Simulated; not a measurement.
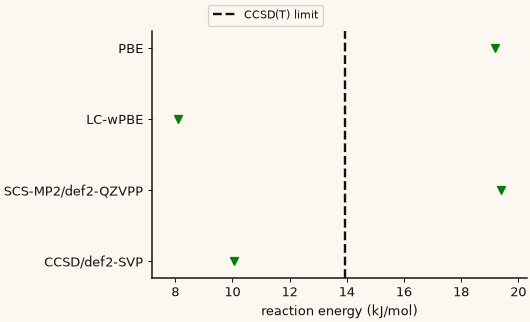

Electronic reaction energy of BGeH₃O₂ ([OH][GeH]1[BH][O]1) + H₂ ([H][H]) → BGeH₃O ([BH]1[O][GeH2]1) + H₂O (O) (SMILES in brackets) at several levels (functionals in def2-TZVPP unless a basis is named), isolated molecules at PBE0-D4 triple-zeta geometries, minima by their frequencies, no zero-point or thermal terms. The line is frozen-core CCSD(T) at the basis limit (MP2 extrapolated from triple and quadruple zeta, plus CCSD(T) less MP2 in a smaller set). The distance of SCS-MP2/def2-QZVPP and CCSD/def2-SVP to the limit includes basis error.

Question: Which level comes closest to the line (CCSD(T) limit), and which misses most?

Answer: Closest CCSD/def2-SVP (10.0 kJ/mol), against 14.0 kJ/mol; farthest LC-wPBE (8.1 kJ/mol).

Question: Give the values.

Answer:
| level | kJ/mol | less CCSD(T) limit |
| --- | --- | --- |
| PBE | 19.2 | 5.2 |
| LC-wPBE | 8.1 | −5.9 |
| SCS-MP2/def2-QZVPP | 19.4 | 5.4 |
| CCSD/def2-SVP | 10.0 | −3.9 |
| CCSD(T) limit | 14.0 | 0.0 |

Note: no scalar relativity up to krypton; outer-core shells are correlated without core-valence functions, which makes the correlated values less sure.
